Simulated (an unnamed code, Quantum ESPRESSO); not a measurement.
# CO in line between two Sb chains: ballistic transmission, part 2 of 4

How well does the junction conduct in the ballistic limit? It is: CO in line between two Sb chains.

Quantum ESPRESSO 7.5; plane-wave DFT, LDA, GBRV ultrasoft pseudopotentials; cross-check by the unnamed code with PAW datasets.

So far. Step 2 (Ground state): The run needed 20 iterations to bring the estimated error under 1e-07 Ry; the largest force on any atom, held or free, is 6.40 eV/Å.

### 3. The open system

Level of this step: transmission by pwcond, lead and junction from one cell; plane-wave DFT, LDA, GBRV ultrasoft pseudopotentials (Quantum ESPRESSO).

prefixt takes both regions from one run: the lead from 0 to bdl, the scattering region from bdl to bds (units of alat). ikind = 1 puts the same lead on both sides. The program's T_tot counts both spins in a run without spin; the tables below give T per spin.

Contents of cond.in:

```
&inputcond
  outdir = './out'
  prefixt = 'scf'
  tran_file = 'cond.dat'
  bdl = 0.7333333333
  bds = 3.2319866667
  ikind = 1
  ewind = 4.0
  epsproj = 1e-05
  nz1 = 7
  energy0 = 2.0
  denergy = -0.1
/
1
  0.00000000 0.00000000 1.00000000
41
```

Command:

```console
> OMP_NUM_THREADS=1 mpirun -n 2 pwcond.x -in cond.in > cond.out
```

What it wrote:

```text
[banner, memory and clock lines left out]
Program PWCOND v.7.5 starts

          URL

     ./out/scf.save/

     IMPORTANT: XC functional enforced from input :
     Exchange-correlation= PZ
                           (   1   1   0   0   0   0   0)
     Any further DFT definition will be discarded
     Please, verify this is what you really want

     negative rho (up, down):  2.164E-04 0.000E+00
     Reading collected, re-writing distributed wavefunctions

===== INPUT FILE containing all the regions =====

     GEOMETRY:

     lattice parameter (alat)  =      14.1729  a.u.
     the volume                =    9201.3161 (a.u.)^3
     the cross section         =     200.8724 (a.u.)^2
     l of the unit cell        =       3.2320 (alat)
     number of atoms/cell      =           10
     number of atomic types    =            3

     crystal axes: (cart. coord. in units of alat)
               a(1) = (  1.0000  0.0000  0.0000 )
               a(2) = (  0.0000  1.0000  0.0000 )
               a(3) = (  0.0000  0.0000  3.2320 )

   Cartesian axes

     site n.     atom                  positions (alat units)
          1        Sb     tau(  1)=(  0.5000  0.5000  3.2320  )
          2        Sb     tau(  2)=(  0.5000  0.5000  0.3667  )
          3        Sb     tau(  3)=(  0.5000  0.5000  0.7333  )
          4        Sb     tau(  4)=(  0.5000  0.5000  1.1000  )
          5        C      tau(  5)=(  0.5000  0.5000  1.3627  )
          6        O      tau(  6)=(  0.5000  0.5000  1.5173  )
          7        Sb     tau(  7)=(  0.5000  0.5000  1.7653  )
          8        Sb     tau(  8)=(  0.5000  0.5000  2.1320  )
          9        Sb     tau(  9)=(  0.5000  0.5000  2.4987  )
         10        Sb     tau( 10)=(  0.5000  0.5000  2.8653  )

     nr1s                      =           54
     nr2s                      =           54
     nr3s                      =          180
     nr1sx                     =           54
     nr2sx                     =           54
     nr3sx                     =          180
     nr1                       =           60
     nr2                       =           60
     nr3                       =          192
     nr1x                      =           60
     nr2x                      =           60
     nr3x                      =          192

 _______________________________
  Radii of nonlocal spheres:

     type       ibeta     ang. mom.          radius (alat units)
       Sb         1         0                    0.1484
       Sb         2         0                    0.1484
       Sb         3         1                    0.1484
       Sb         4         1                    0.1484
       Sb         5         2                    0.1484
       Sb         6         2                    0.1484
       C          1         0                    0.0930
       C          2         0                    0.0930
       C          3         1                    0.0930
       C          4         1                    0.0930
       O          1         0                    0.0884
       O          2         0                    0.0884
       O          3         1                    0.0884
       O          4         1                    0.0884
       O          5         2                    0.0884
----- General information -----

--- T calc. with identical leads (ikind=1) ---

     nrx                       =           54
     nry                       =           54
     nz1                       =            7

     energy0               =         2.0E+00
     denergy               =        -1.0E-01
     nenergy               =         41
     ecut2d                =         3.4E+01
     ewind                 =         4.0E+00
     epsproj               =         1.0E-05

     number of k_|| points=    1
                       cryst. coord.
        k(    1) = (   0.0000000   0.0000000), wk =   1.0000000
----- Information about left/right lead -----

     nocros                   =           18
     noins                    =           18
     norb                     =           54
     norbf                    =          147
     nrz                      =           41

      iorb      type   ibeta   ang. mom.   m       position (alat)
        1        1       1        0        1   taunew(   1)=(  0.5000  0.5000  0.0000)
        2        1       2        0        1   taunew(   2)=(  0.5000  0.5000  0.0000)
        3        1       3        1        1   taunew(   3)=(  0.5000  0.5000  0.0000)
        4        1       3        1        2   taunew(   4)=(  0.5000  0.5000  0.0000)
        5        1       3        1        3   taunew(   5)=(  0.5000  0.5000  0.0000)
        6        1       4        1        1   taunew(   6)=(  0.5000  0.5000  0.0000)
        7        1       4        1        2   taunew(   7)=(  0.5000  0.5000  0.0000)
        8        1       4        1        3   taunew(   8)=(  0.5000  0.5000  0.0000)
        9        1       5        2        1   taunew(   9)=(  0.5000  0.5000  0.0000)
       10        1       5        2        2   taunew(  10)=(  0.5000  0.5000  0.0000)
       11        1       5        2        3   taunew(  11)=(  0.5000  0.5000  0.0000)
       12        1       5        2        4   taunew(  12)=(  0.5000  0.5000  0.0000)
       13        1       5        2        5   taunew(  13)=(  0.5000  0.5000  0.0000)
       14        1       6        2        1   taunew(  14)=(  0.5000  0.5000  0.0000)
       15        1       6        2        2   taunew(  15)=(  0.5000  0.5000  0.0000)
       16        1       6        2        3   taunew(  16)=(  0.5000  0.5000  0.0000)
       17        1       6        2        4   taunew(  17)=(  0.5000  0.5000  0.0000)
       18        1       6        2        5   taunew(  18)=(  0.5000  0.5000  0.0000)
       19        1       1        0        1   taunew(  19)=(  0.5000  0.5000  0.3667)
       20        1       2        0        1   taunew(  20)=(  0.5000  0.5000  0.3667)
       21        1       3        1        1   taunew(  21)=(  0.5000  0.5000  0.3667)
       22        1       3        1        2   taunew(  22)=(  0.5000  0.5000  0.3667)
       23        1       3        1        3   taunew(  23)=(  0.5000  0.5000  0.3667)
       24        1       4        1        1   taunew(  24)=(  0.5000  0.5000  0.3667)
       25        1       4        1        2   taunew(  25)=(  0.5000  0.5000  0.3667)
       26        1       4        1        3   taunew(  26)=(  0.5000  0.5000  0.3667)
       27        1       5        2        1   taunew(  27)=(  0.5000  0.5000  0.3667)
       28        1       5        2        2   taunew(  28)=(  0.5000  0.5000  0.3667)
[...]
117        1       4        1        1   taunew( 117)=(  0.5000  0.5000  2.1320)
      118        1       4        1        2   taunew( 118)=(  0.5000  0.5000  2.1320)
      119        1       4        1        3   taunew( 119)=(  0.5000  0.5000  2.1320)
      120        1       5        2        1   taunew( 120)=(  0.5000  0.5000  2.1320)
      121        1       5        2        2   taunew( 121)=(  0.5000  0.5000  2.1320)
      122        1       5        2        3   taunew( 122)=(  0.5000  0.5000  2.1320)
      123        1       5        2        4   taunew( 123)=(  0.5000  0.5000  2.1320)
      124        1       5        2        5   taunew( 124)=(  0.5000  0.5000  2.1320)
      125        1       6        2        1   taunew( 125)=(  0.5000  0.5000  2.1320)
      126        1       6        2        2   taunew( 126)=(  0.5000  0.5000  2.1320)
      127        1       6        2        3   taunew( 127)=(  0.5000  0.5000  2.1320)
      128        1       6        2        4   taunew( 128)=(  0.5000  0.5000  2.1320)
      129        1       6        2        5   taunew( 129)=(  0.5000  0.5000  2.1320)
      130        1       1        0        1   taunew( 130)=(  0.5000  0.5000  2.4987)
      131        1       2        0        1   taunew( 131)=(  0.5000  0.5000  2.4987)
      132        1       3        1        1   taunew( 132)=(  0.5000  0.5000  2.4987)
      133        1       3        1        2   taunew( 133)=(  0.5000  0.5000  2.4987)
      134        1       3        1        3   taunew( 134)=(  0.5000  0.5000  2.4987)
      135        1       4        1        1   taunew( 135)=(  0.5000  0.5000  2.4987)
      136        1       4        1        2   taunew( 136)=(  0.5000  0.5000  2.4987)
      137        1       4        1        3   taunew( 137)=(  0.5000  0.5000  2.4987)
      138        1       5        2        1   taunew( 138)=(  0.5000  0.5000  2.4987)
      139        1       5        2        2   taunew( 139)=(  0.5000  0.5000  2.4987)
      140        1       5        2        3   taunew( 140)=(  0.5000  0.5000  2.4987)
      141        1       5        2        4   taunew( 141)=(  0.5000  0.5000  2.4987)
      142        1       5        2        5   taunew( 142)=(  0.5000  0.5000  2.4987)
      143        1       6        2        1   taunew( 143)=(  0.5000  0.5000  2.4987)
      144        1       6        2        2   taunew( 144)=(  0.5000  0.5000  2.4987)
      145        1       6        2        3   taunew( 145)=(  0.5000  0.5000  2.4987)
      146        1       6        2        4   taunew( 146)=(  0.5000  0.5000  2.4987)
      147        1       6        2        5   taunew( 147)=(  0.5000  0.5000  2.4987)
 ngper, shell number =          545          70
 ngper, n2d =          545         143
---  E-Ef =    2.0000000  k =    0.0000000   0.0000000
---  ie =          1  ik =          1
 Nchannels of the left tip =            1
 Right moving states:
   k1(2pi/a)   k2(2pi/a)   E-Ef (eV)
  -0.4939350   0.0000226   2.0000000
 Left moving states:
   k1(2pi/a)   k2(2pi/a)   E-Ef (eV)
   0.4939350   0.0000226   2.0000000

 to transmit
 Band j to band i transmissions and reflections:
    j         i     |T_ij|^2    |R_ij|^2

    1 -->     1     0.06112     0.93888
   Total T_j, R_j =    0.06112  0.93888

E-Ef(ev), T(x2 spins) =    2.0000000   0.1222303
---  E-Ef =    1.9000000  k =    0.0000000   0.0000000
---  ie =          2  ik =          1
 Nchannels of the left tip =            0
 Right moving states:
   k1(2pi/a)   k2(2pi/a)   E-Ef (eV)
 Left moving states:
   k1(2pi/a)   k2(2pi/a)   E-Ef (eV)

 to transmit
          E-Ef(ev), T =    1.9000000   0.0000000
---  E-Ef =    1.8000000  k =    0.0000000   0.0000000
---  ie =          3  ik =          1
 Nchannels of the left tip =            3
 Right moving states:
   k1(2pi/a)   k2(2pi/a)   E-Ef (eV)
  -0.0542513  -0.0000000   1.8000000
  -0.0542513  -0.0000000   1.8000000
   0.4937541   0.0000231   1.8000000
 Left moving states:
   k1(2pi/a)   k2(2pi/a)   E-Ef (eV)
   0.0542513  -0.0000000   1.8000000
   0.0542513  -0.0000000   1.8000000
  -0.4937541   0.0000231   1.8000000

 to transmit
 Band j to band i transmissions and reflections:
    j         i     |T_ij|^2    |R_ij|^2

    1 -->     1     0.06875     0.10308
    1 -->     2     0.00000     0.82817
    1 -->     3     0.00000     0.00000
   Total T_j, R_j =    0.06875  0.93125

    2 -->     1     0.00000     0.82817
    2 -->     2     0.06875     0.10308
    2 -->     3     0.00000     0.00000
   Total T_j, R_j =    0.06875  0.93125

    3 -->     1     0.00000     0.00000
    3 -->     2     0.00000     0.00000
    3 -->     3     0.08597     0.91403
   Total T_j, R_j =    0.08597  0.91403

E-Ef(ev), T(x2 spins) =    1.8000000   0.4469291
[... further energies and points left out ...]
---  E-Ef =   -1.8000000  k =    0.0000000   0.0000000
---  ie =         39  ik =          1
 Nchannels of the left tip =            1
 Right moving states:
   k1(2pi/a)   k2(2pi/a)   E-Ef (eV)
   0.2490277   0.0000319  -1.8000000
 Left moving states:
   k1(2pi/a)   k2(2pi/a)   E-Ef (eV)
  -0.2490277   0.0000319  -1.8000000

 to transmit
 Band j to band i transmissions and reflections:
    j         i     |T_ij|^2    |R_ij|^2

    1 -->     1     0.04650     0.95350
   Total T_j, R_j =    0.04650  0.95350

E-Ef(ev), T(x2 spins) =   -1.8000000   0.0929966
---  E-Ef =   -1.9000000  k =    0.0000000   0.0000000
---  ie =         40  ik =          1
 Nchannels of the left tip =            1
 Right moving states:
   k1(2pi/a)   k2(2pi/a)   E-Ef (eV)
   0.2414813   0.0000322  -1.9000000
 Left moving states:
   k1(2pi/a)   k2(2pi/a)   E-Ef (eV)
  -0.2414813   0.0000322  -1.9000000

 to transmit
 Band j to band i transmissions and reflections:
    j         i     |T_ij|^2    |R_ij|^2

    1 -->     1     0.04534     0.95466
   Total T_j, R_j =    0.04534  0.95466

E-Ef(ev), T(x2 spins) =   -1.9000000   0.0906786
---  E-Ef =   -2.0000000  k =    0.0000000   0.0000000
---  ie =         41  ik =          1
 Nchannels of the left tip =            1
 Right moving states:
   k1(2pi/a)   k2(2pi/a)   E-Ef (eV)
   0.2338703   0.0000324  -2.0000000
 Left moving states:
   k1(2pi/a)   k2(2pi/a)   E-Ef (eV)
  -0.2338703   0.0000324  -2.0000000

 to transmit
 Band j to band i transmissions and reflections:
    j         i     |T_ij|^2    |R_ij|^2

    1 -->     1     0.04422     0.95578
   Total T_j, R_j =    0.04422  0.95578

E-Ef(ev), T(x2 spins) =   -2.0000000   0.0884469
   T_tot     2.00000      0.12223E+00
   T_tot     1.90000      0.00000E+00
   T_tot     1.80000      0.44693E+00
   T_tot     1.70000      0.77244E+00
   T_tot     1.60000      0.10330E+01
   T_tot     1.50000      0.12659E+01
   T_tot     1.40000      0.14829E+01
   T_tot     1.30000      0.16829E+01
   T_tot     1.20000      0.18600E+01
   T_tot     1.10000      0.20094E+01
   T_tot     1.00000      0.21317E+01
   T_tot     0.90000      0.22338E+01
   T_tot     0.80000      0.23270E+01
   T_tot     0.70000      0.24241E+01
   T_tot     0.60000      0.25363E+01
   T_tot     0.50000      0.26716E+01
   T_tot     0.40000      0.28328E+01
   T_tot     0.30000      0.30154E+01
   T_tot     0.20000      0.32058E+01
   T_tot     0.10000      0.33811E+01
   T_tot    -0.00000      0.35147E+01
   T_tot    -0.10000      0.35877E+01
   T_tot    -0.20000      0.36022E+01
   T_tot    -0.30000      0.35965E+01
   T_tot    -0.40000      0.37703E+01
   T_tot    -0.50000      0.28537E+01
   T_tot    -0.60000      0.30836E+01
   T_tot    -0.70000      0.31323E+01
   T_tot    -0.80000      0.31984E+01
   T_tot    -0.90000      0.33023E+01
   T_tot    -1.00000      0.34382E+01
   T_tot    -1.10000      0.35815E+01
   T_tot    -1.20000      0.36931E+01
   T_tot    -1.30000      0.37385E+01
   T_tot    -1.40000      0.37259E+01
   T_tot    -1.50000      0.37272E+01
   T_tot    -1.60000      0.37870E+01
   T_tot    -1.70000      0.26232E+01
   T_tot    -1.80000      0.92997E-01
   T_tot    -1.90000      0.90679E-01
   T_tot    -2.00000      0.88447E-01

Note: The following floating-point exceptions are signalling: IEEE_UNDERFLOW_FLAG
Note: The following floating-point exceptions are signalling: IEEE_UNDERFLOW_FLAG
```

Numbers from this step:

| Quantity | Value |
| --- | --- |
| lead channels at the Fermi level, one spin | 3 |
| transmission at the Fermi level, one spin | 1.757 |
| conductance | 1.757 G₀ |

Per spin. Open channels against energy, zero at the Fermi level:

```csv
energy (eV),open channels
-2.00,1
-1.70,3
-1.40,3
-1.10,3
-0.80,3
-0.50,3
-0.20,3
0.00,3
0.20,3
0.50,3
0.80,3
1.10,3
1.40,3
1.70,3
2.00,1
```

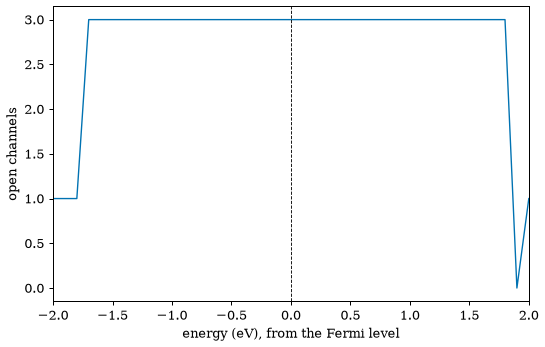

Open channels against energy.

Per spin. The transmission by energy, zero at the Fermi level:

```csv
energy (eV),transmission
-2.00,0.0442
-1.80,0.0465
-1.60,1.89
-1.50,1.86
-1.30,1.87
-1.10,1.79
-0.80,1.60
-0.60,1.54
-0.40,1.89
-0.10,1.79
0.00,1.76
0.10,1.69
0.40,1.42
0.60,1.27
0.80,1.16
1.10,1.00
1.30,0.841
1.50,0.633
1.80,0.223
2.00,0.0611
```

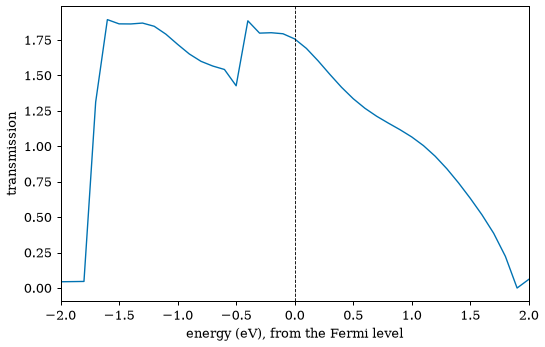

Transmission against energy.

At no point does T exceed the number of channels. That doesn't clear the run: at some energies its lead has fewer channels than the second code's.

[end of part 2 of 4]

[Logs are printed without paths, hosts, clocks, repeated set-up lines and the standing remarks that a program may print on its own settings, such as how far it seeks lower states.]

[Hosts, paths, dates, database ids (printed as entryN), source tags and the programs' standing remarks are cut or masked in the printed files.]

[Maps of the electrostatic potential energy from the unnamed code leave out the sawtooth potential of an applied field or a dipole correction, so their vacuum need not be flat; planar profiles and work functions include it.]
